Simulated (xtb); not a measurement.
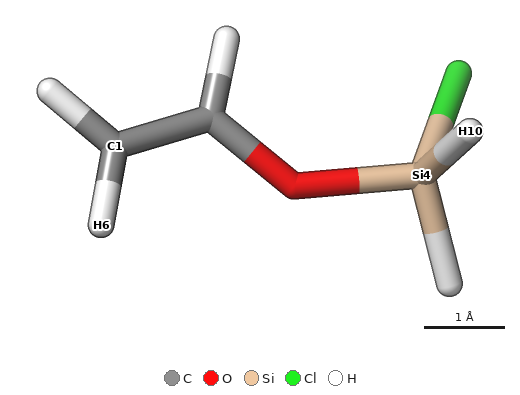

Fig. 1: The structure as given in the input (stick view, seen at a tilt; atoms are numbered from 1 in the order of the input).

**C2H5ClOSi: frequency calculation**

C2H5ClOSi, computed with GFN2-xTB, ALPB solvent benzene (xtb 6.7.1).

The geometry was optimised with GFN2-xTB/ALPB(benzene).

Input file (struc.xyz)
```
10

C     -0.42171200     0.70275400     1.88836300
C     -0.21368000     0.65796900     0.58504100
O     -0.05941800    -0.51237000    -0.08024100
Si     0.49261500    -0.94999600    -1.53702400
Cl    -0.23034200     0.27934400    -2.97949700
H     -0.45998200    -0.19582200     2.47864900
H     -0.55933400     1.64122600     2.39115600
H     -0.17156300     1.55047500    -0.02899300
H     -0.08969000    -2.27240500    -1.65297900
H      1.94584500    -0.85279400    -1.59953300
```

File xcontrol
```
$chrg 0
$spin 0
$end
```

Launch command:
```bash
xtb struc.xyz -I xcontrol --alpb benzene --gfn2 --pop --hess --parallel 1 > out.txt
```

Output
```
* xtb version 6.7.1
   ID    Z sym.   atoms
    1    6 C      1, 2
    2    8 O      3
    3   14 Si     4
    4   17 Cl     5
    5    1 H      6-10

           -------------------------------------------------
          |                Calculation Setup                |
           -------------------------------------------------

          program call               : xtb struc.xyz -I xcontrol --alpb benzene --gfn2 --pop --hess --parallel 1
          coordinate file            : struc.xyz
          omp threads                :                     1

           -------------------------------------------------
          |                 G F N 2 - x T B                 |
           -------------------------------------------------

      * Hamiltonian:
        H0-scaling (s, p, d)           1.850000    2.230000    2.230000
        zeta-weighting                 0.500000
      * Dispersion:
        s8                             2.700000
        a1                             0.520000
        a2                             5.000000
        s9                             5.000000
      * Repulsion:
        kExp                           1.500000    1.000000
        rExp                           1.000000
      * Coulomb:
        alpha                          2.000000
        third order                    shell-resolved
        anisotropic                    true
        a3                             3.000000
        a5                             4.000000
        cn-shift                       1.200000
        cn-exp                         4.000000
        max-rad                        5.000000

      * Solvation model:               ALPB
        Solvent                        benzene
        Parameter file                 internal GFN2-xTB/ALPB
        Dielectric constant                7.0000E+00
        Reference state                gsolv [1 M gas/solution]
        Free energy shift                  4.6744E-03 Eh       2.9333E+00 kcal/mol
        Temperature                        2.9815E+02 K
        Density                            8.6700E-01 kg/L
        Solvent mass                       7.8110E+01 g/mol
        Interaction kernel             P16
        Born radius scaling (c1)           1.6914E+00
        Born radii integrator          GBOBC
        Born offset                        0.0000E+00 a0       0.0000E+00 AA
        H-bond correction              false
        Ion screening                  false
        Surface tension                    1.0000E-05 Eh       1.5569E+01 dyn/cm
        Grid points                               230 per atom

          ...................................................
          :                      SETUP                      :
          :.................................................:
          :  # basis functions                  37          :
          :  # atomic orbitals                  35          :
          :  # shells                           17          :
          :  # electrons                        30          :
          :  max. iterations                   250          :
          :  Hamiltonian                  GFN2-xTB          :
          :  restarted?                      false          :
          :  GBSA solvation                   true          :
          :  PC potential                    false          :
          :  electronic temp.          300.0000000     K    :
          :  accuracy                    1.0000000          :
          :  -> integral cutoff          0.2500000E+02      :
          :  -> integral neglect         0.1000000E-07      :
          :  -> SCF convergence          0.1000000E-05 Eh   :
          :  -> wf. convergence          0.1000000E-03 e    :
          :  Broyden damping             0.4000000          :
          :  net charge                          0          :
          :  unpaired electrons                  0          :
          ...................................................

 iter      E             dE          RMSdq      gap      omega  full diag
   1    -17.3142199 -0.173142E+02  0.776E+00    5.39       0.0  T
   2    -17.3991437 -0.849238E-01  0.415E+00    5.01       1.0  T
   3    -17.3960929  0.305076E-02  0.254E+00    5.18       1.0  T
   4    -17.4075348 -0.114419E-01  0.119E+00    5.04       1.0  T
   5    -17.4099668 -0.243202E-02  0.486E-01    5.06       1.0  T
   6    -17.4100364 -0.696050E-04  0.251E-01    5.07       1.0  T
   7    -17.4102646 -0.228165E-03  0.844E-02    5.06       1.0  T
   8    -17.4102620  0.255389E-05  0.458E-02    5.06       1.0  T
   9    -17.4102652 -0.317745E-05  0.399E-02    5.06       1.0  T
  10    -17.4102707 -0.548436E-05  0.199E-02    5.06       1.6  T
  11    -17.4102724 -0.175185E-05  0.595E-03    5.06       5.3  T
  12    -17.4102725 -0.739953E-07  0.318E-03    5.06       9.9  T
  13    -17.4102726 -0.305345E-07  0.152E-03    5.06      20.9  T
  14    -17.4102726 -0.577498E-08  0.109E-03    5.06      29.1  T
  15    -17.4102726 -0.168848E-08  0.835E-04    5.06      37.9  T
  16    -17.4102726 -0.293351E-08  0.409E-04    5.06      77.3  T

   *** convergence criteria satisfied after 16 iterations ***

         #    Occupation            Energy/Eh            Energy/eV
      -------------------------------------------------------------
         1        2.0000           -1.0584153             -28.8009
       ...           ...                  ...                  ...
         9        2.0000           -0.4735743             -12.8866
        10        2.0000           -0.4629230             -12.5968
        11        2.0000           -0.4598372             -12.5128
        12        2.0000           -0.4469285             -12.1615
        13        2.0000           -0.4367433             -11.8844
        14        2.0000           -0.4294897             -11.6870
        15        2.0000           -0.4042131             -10.9992 (HOMO)
        16                         -0.2182540              -5.9390 (LUMO)
        17                         -0.1934331              -5.2636
        18                         -0.1814634              -4.9379
        19                         -0.1397842              -3.8037
        20                         -0.0352537              -0.9593
       ...                                ...                  ...
        35                          0.7956818              21.6516
      -------------------------------------------------------------
                  HL-Gap            0.1859591 Eh            5.0602 eV
             Fermi-level           -0.3112336 Eh           -8.4691 eV

 SCC (total)                   0 d,  0 h,  0 min,  0.011 sec
 SCC setup                      ...        0 min,  0.000 sec (  3.186%)
 Dispersion                     ...        0 min,  0.000 sec (  0.446%)
 classical contributions        ...        0 min,  0.000 sec (  0.096%)
 integral evaluation            ...        0 min,  0.001 sec ( 10.824%)
 iterations                     ...        0 min,  0.007 sec ( 62.361%)
 molecular gradient             ...        0 min,  0.002 sec ( 22.162%)
 printout                       ...        0 min,  0.000 sec (  0.790%)

         :::::::::::::::::::::::::::::::::::::::::::::::::::::
         ::                     SUMMARY                     ::
         :::::::::::::::::::::::::::::::::::::::::::::::::::::
         :: total energy             -17.250661459125 Eh    ::
         :: w/o Gsasa/hb/shift       -17.245307418945 Eh    ::
         :: gradient norm              0.000058891631 Eh/a0 ::
         :: HOMO-LUMO gap              5.060205851167 eV    ::
         ::.................................................::
         :: SCC energy               -17.410268510732 Eh    ::
         :: -> isotropic ES            0.037254437669 Eh    ::
         :: -> anisotropic ES          0.001172978803 Eh    ::
         :: -> anisotropic XC          0.003646571591 Eh    ::
         :: -> dispersion             -0.006210824699 Eh    ::
         :: -> Gsolv                  -0.006361449718 Eh    ::
         ::    -> Gelec               -0.001007409538 Eh    ::
         ::    -> Gsasa               -0.010028488806 Eh    ::
         ::    -> Ghb                  0.000000000000 Eh    ::
         ::    -> Gshift               0.004674448626 Eh    ::
         :: repulsion energy           0.159607051607 Eh    ::
         :: add. restraining           0.000000000000 Eh    ::
         :: total charge              -0.000000000000 e     ::
         :::::::::::::::::::::::::::::::::::::::::::::::::::::

           -------------------------------------------------
          |                Numerical Hessian                |
           -------------------------------------------------
step length          :   0.00500
SCC accuracy         :   0.30000
Hessian scale factor :   1.00000
frozen atoms in %    :   0.00000    0
RMS gradient         :   0.00006
estimated CPU  time      0.01 min

writing file <hessian>, containing the non-mass-weighted Hessian matrix in atomic units (Eₕ/Bohr²).

 projected vibrational frequencies (cm⁻¹)
eigval :       -0.00    -0.00    -0.00     0.00     0.00     0.00
eigval :       43.16    61.69   128.41   234.77   423.36   465.31
eigval :      515.77   608.19   671.98   710.01   742.93   774.96
eigval :      840.72   999.14  1019.39  1183.84  1306.98  1366.79
eigval :     1691.05  2288.57  2372.73  3021.83  3122.73  3163.75
           -------------------------------------------------
          |                Property Printout                |
           -------------------------------------------------

    * Orbital Energies and Occupations

         #    Occupation            Energy/Eh            Energy/eV
      -------------------------------------------------------------
         1        2.0000           -1.0584161             -28.8010
       ...           ...                  ...                  ...
         3        2.0000           -0.6928346             -18.8530
         4        2.0000           -0.6214045             -16.9093
         5        2.0000           -0.5869653             -15.9721
         6        2.0000           -0.5482942             -14.9198
         7        2.0000           -0.5386287             -14.6568
         8        2.0000           -0.5194255             -14.1343
         9        2.0000           -0.4735740             -12.8866
        10        2.0000           -0.4629219             -12.5967
        11        2.0000           -0.4598358             -12.5128
        12        2.0000           -0.4469287             -12.1615
        13        2.0000           -0.4367439             -11.8844
        14        2.0000           -0.4294895             -11.6870
        15        2.0000           -0.4042133             -10.9992 (HOMO)
        16                         -0.2182531              -5.9390 (LUMO)
        17                         -0.1934286              -5.2635
        18                         -0.1814595              -4.9378
        19                         -0.1397806              -3.8036
        20                         -0.0352516              -0.9592
        21                         -0.0221379              -0.6024
        22                         -0.0001780              -0.0048
        23                          0.0212385               0.5779
        24                          0.0218021               0.5933
        25                          0.0328162               0.8930
        26                          0.0467498               1.2721
       ...                                ...                  ...
        35                          0.7956851              21.6517
      -------------------------------------------------------------
                  HL-Gap            0.1859602 Eh            5.0602 eV
             Fermi-level           -0.3112332 Eh           -8.4691 eV

     #   Z          covCN         q      C6AA      α(0)
     1   6          2.835    -0.120    31.042     9.130
     2   6          2.805     0.106    25.638     8.295
     3   8          1.625    -0.321    19.397     5.945
     4  14          3.460     0.544   101.294    19.579
     5  17          0.804    -0.275   107.813    15.884
     6   1          0.926     0.064     2.156     2.296
     7   1          0.926     0.060     2.201     2.320
     8   1          0.925     0.030     2.593     2.518
     9   1          0.922    -0.045     3.966     3.114
    10   1          0.920    -0.042     3.905     3.091

 Mol. C6AA /au·bohr⁶  :       1912.206142
 Mol. C8AA /au·bohr⁸  :      65992.158326
 Mol. α(0) /au        :         72.172426

Wiberg/Mayer (AO) data.
largest (>0.10) Wiberg bond orders for each atom

 ---------------------------------------------------------------------------
     #   Z sym  total        # sym  WBO       # sym  WBO       # sym  WBO
 ---------------------------------------------------------------------------
     1   6      3.985 --     2      1.904     7      0.974     6      0.973
     2   6      3.923 --     1      1.904     3      1.042     8      0.963
     3   8      2.392 --     4      1.140     2      1.042
     4  14      4.014 --     3      1.140     5      1.054    10      0.883
                             9      0.883
     5  17      1.170 --     4      1.054
     6   1      0.996 --     1      0.973
     7   1      0.995 --     1      0.974
     8   1      0.999 --     2      0.963
     9   1      0.997 --     4      0.883
    10   1      0.998 --     4      0.883
 ---------------------------------------------------------------------------

Topologies differ in total number of bonds
Writing topology from bond orders to xtbtopo.mol

molecular dipole:
                 x           y           z       tot (Debye)
 q only:        0.440      -0.330       0.542
   full:        0.370      -0.196       0.495       1.648
molecular quadrupole (traceless):
                xx          xy          yy          xz          yz          zz
 q only:        1.163      -1.191       3.154      -2.936       4.654      -4.317
  q+dip:        1.490       0.091       3.193      -2.650       3.384      -4.683
   full:        1.137      -0.746       3.250      -2.396       4.241      -4.387

           -------------------------------------------------
          |               Frequency Printout                |
           -------------------------------------------------
 projected vibrational frequencies (cm⁻¹)
eigval :       -0.00    -0.00    -0.00     0.00     0.00     0.00
eigval :       43.16    61.69   128.41   234.77   423.36   465.31
eigval :      515.77   608.19   671.98   710.01   742.93   774.96
eigval :      840.72   999.14  1019.39  1183.84  1306.98  1366.79
eigval :     1691.05  2288.57  2372.73  3021.83  3122.73  3163.75
 reduced masses (amu)
    1:      5.60    2:      5.97    3:     13.43    4:      5.61    5:      9.88    6:      8.78
    7:      2.20    8:      4.13    9:      4.05   10:      5.71   11:      3.59   12:     12.64
   13:      1.25   14:      1.09   15:      1.62   16:      1.14   17:      1.73   18:      1.43
   19:      1.30   20:      1.10   21:      2.03   22:      5.54   23:      1.11   24:      1.14
   25:      6.66   26:      1.04   27:      1.04   28:      1.08   29:      1.06   30:      1.11
 IR intensities (km·mol⁻¹)
    1:      0.09    2:      0.25    3:      0.23    4:      0.17    5:      0.15    6:      0.25
    7:      2.74    8:      2.24    9:      6.63   10:      9.77   11:     16.84   12:     85.95
   13:     80.09   14:     29.33   15:      1.97   16:    347.34   17:    176.04   18:    267.09
   19:     21.22   20:     21.18   21:    121.20   22:    484.02   23:      3.89   24:     34.19
   25:    177.85   26:    223.47   27:    167.12   28:     39.95   29:      4.69   30:     19.85
 Raman intensities (Ä⁴*amu⁻¹)
    1:      0.00    2:      0.00    3:      0.00    4:      0.00    5:      0.00    6:      0.00
    7:      0.00    8:      0.00    9:      0.00   10:      0.00   11:      0.00   12:      0.00
   13:      0.00   14:      0.00   15:      0.00   16:      0.00   17:      0.00   18:      0.00
   19:      0.00   20:      0.00   21:      0.00   22:      0.00   23:      0.00   24:      0.00
Molecule has no symmetry elements
It seems to be the C1 point group
   25:      0.00   26:      0.00   27:      0.00   28:      0.00   29:      0.00   30:      0.00
 output can be read by thermo (or use thermo option).
 writing <g98.out> molden fake output.
 recommended (thermochemical) frequency scaling factor: 1.0
           -------------------------------------------------
          |             Thermodynamic Functions             |
           -------------------------------------------------

c1  symmetry found (for desy threshold:  0.10E+00) used in thermo

          ...................................................
          :                      SETUP                      :
          :.................................................:
          :  # frequencies                          24      :
          :  # imaginary freq.                       0      :
          :  linear?                             false      :
          :  only rotor calc.                    false      :
          :  symmetry                               c1      :
          :  rotational number                       1      :
          :  scaling factor                  1.0000000      :
          :  rotor cutoff                   50.0000000 cm⁻¹ :
          :  imag. cutoff                  -20.0000000 cm⁻¹ :
          :.................................................:

    mode    ω/cm⁻¹     T·S(HO)/kcal·mol⁻¹    T·S(FR)/kcal·mol⁻¹   T·S(vib)
   ------------------------------------------------------------------------
       1     43.16    -1.52309 ( 35.70%)    -1.09968 ( 64.30%)    -1.25084
       2     61.69    -1.31255 ( 69.86%)    -0.99399 ( 30.14%)    -1.21653
       3    128.41    -0.88542 ( 97.75%)    -0.77698 (  2.25%)    -0.88299
       4    234.77    -0.54924 ( 99.79%)    -0.59830 (  0.21%)    -0.54934
   ------------------------------------------------------------------------

   temp. (K)  partition function   enthalpy   heat capacity  entropy
                                   cal/mol     cal/K/mol   cal/K/mol   J/K/mol
 298.15  VIB   115.                 2729.874     16.669     17.345
         ROT  0.216E+06              888.727      2.981     27.391
         INT  0.249E+08             3618.602     19.650     44.735
         TR   0.346E+26             1481.212      4.968     39.964
         TOT                        5099.8142    24.6183    84.6994   354.3821

       T/K    H(0)-H(T)+PV         H(T)/Eh          T*S/Eh         G(T)/Eh
   ------------------------------------------------------------------------
    298.15    0.812707E-02    0.713646E-01    0.402434E-01    0.311212E-01
   ------------------------------------------------------------------------

         :::::::::::::::::::::::::::::::::::::::::::::::::::::
         ::                  THERMODYNAMIC                  ::
         :::::::::::::::::::::::::::::::::::::::::::::::::::::
         :: total free energy         -17.219540255570 Eh   ::
         ::.................................................::
         :: total energy              -17.250661460304 Eh   ::
         :: zero point energy           0.063237530880 Eh   ::
         :: G(RRHO) w/o ZPVE           -0.032116326146 Eh   ::
         :: G(RRHO) contrib.            0.031121204733 Eh   ::
         :::::::::::::::::::::::::::::::::::::::::::::::::::::

           -------------------------------------------------
          | TOTAL ENERGY              -17.250661460304 Eh   |
          | TOTAL ENTHALPY            -17.179296858220 Eh   |
          | TOTAL FREE ENERGY         -17.219540255570 Eh   |
          | GRADIENT NORM               0.000058841105 Eh/α |
          | HOMO-LUMO GAP               5.060234361744 eV   |
           -------------------------------------------------

------------------------------------------------------------------------
------------------------------------------------------------------------
 total:
 *  cpu-time:     0 d,  0 h,  0 min,  0.434 sec
 * ratio c/w:     1.000 speedup
 SCF:
 *  cpu-time:     0 d,  0 h,  0 min,  0.011 sec
 * ratio c/w:     0.997 speedup
 analytical hessian:
 *  cpu-time:     0 d,  0 h,  0 min,  0.412 sec
 * ratio c/w:     1.000 speedup
```

Standard error
```
normal termination of xtb
```

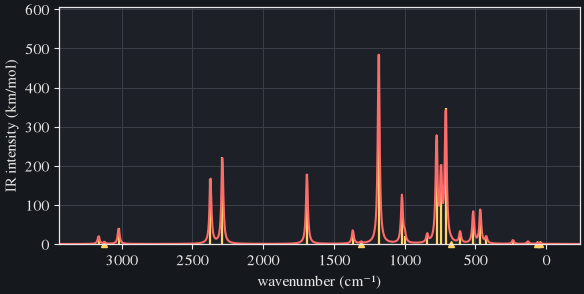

Fig. 2: Harmonic infrared spectrum, unscaled: sticks (degenerate modes added up, dark ones marked on the axis) with a Lorentzian envelope of 16 cm⁻¹ full width, scaled to the tallest stick. 24 modes from 43 to 3164 cm⁻¹, none imaginary. The strongest line is at 1184 cm⁻¹ (484 km/mol).

Results in brief

```tsv
quantity	value
outcome	converged
electrons treated	30
total energy	−17.250661 hartree
dispersion energy	−0.006211 hartree
solvation energy	−0.006361 hartree
basis functions	37
HOMO	−11.00 eV
LUMO	−5.94 eV
zero-point energy	0.063238 hartree
dipole moment	1.65 D
wavenumbers, lowest and highest	43 and 3164 cm⁻¹
hardware	1 thread of Arm Neoverse N1, 16 GiB of memory available, shared host
peak memory	0.077 GiB
```
